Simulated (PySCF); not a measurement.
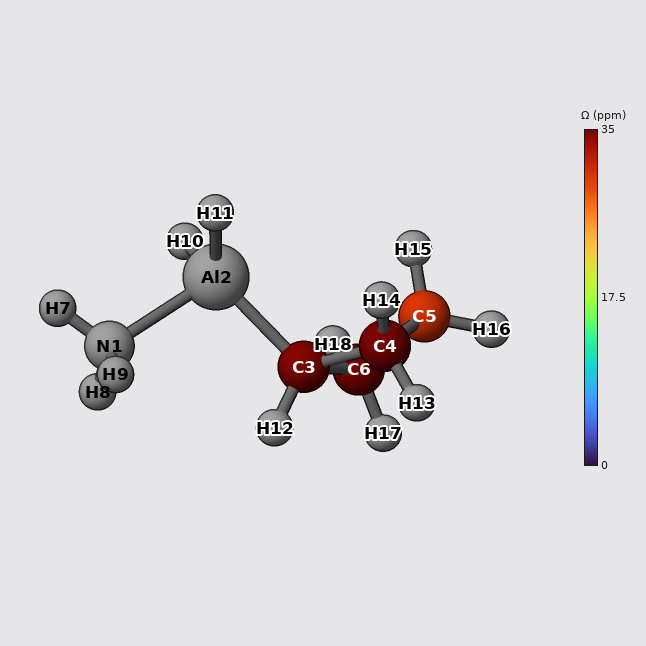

The C atoms are coloured by the span of their shielding tensor. Computed geometry: PBE0-D3(BJ)/def2-SVP optimisation. No frequency run is at hand to confirm it as a minimum. Properties computed with GIAO KT3/pcSseg-1 NMR shielding, non-relativistic, gas phase (PySCF 2.14.0). Principal shieldings σ11 ≤ σ22 ≤ σ33, span Ω = σ33 − σ11, skew κ = 3(σiso − σ22)/Ω.

Give the shielding tensors of the C atoms.

| atom | σ11 | σ22 | σ33 | σiso | Ω | κ |
| --- | --- | --- | --- | --- | --- | --- |
| C3 | 141.2 | 161.3 | 175.8 | 159.4 | 34.6 | −0.16 |
| C4 | 131.0 | 150.6 | 166.0 | 149.2 | 35.0 | −0.12 |
| C5 | 134.7 | 159.0 | 164.9 | 152.9 | 30.2 | −0.61 |
| C6 | 130.9 | 150.7 | 165.9 | 149.2 | 35.0 | −0.13 |

Shieldings and span in ppm.

Timing: the KT3/pcSseg-1 NMR shielding run behind this (18 atoms in its input) took 43 s of wall time on one thread (processor not recorded).
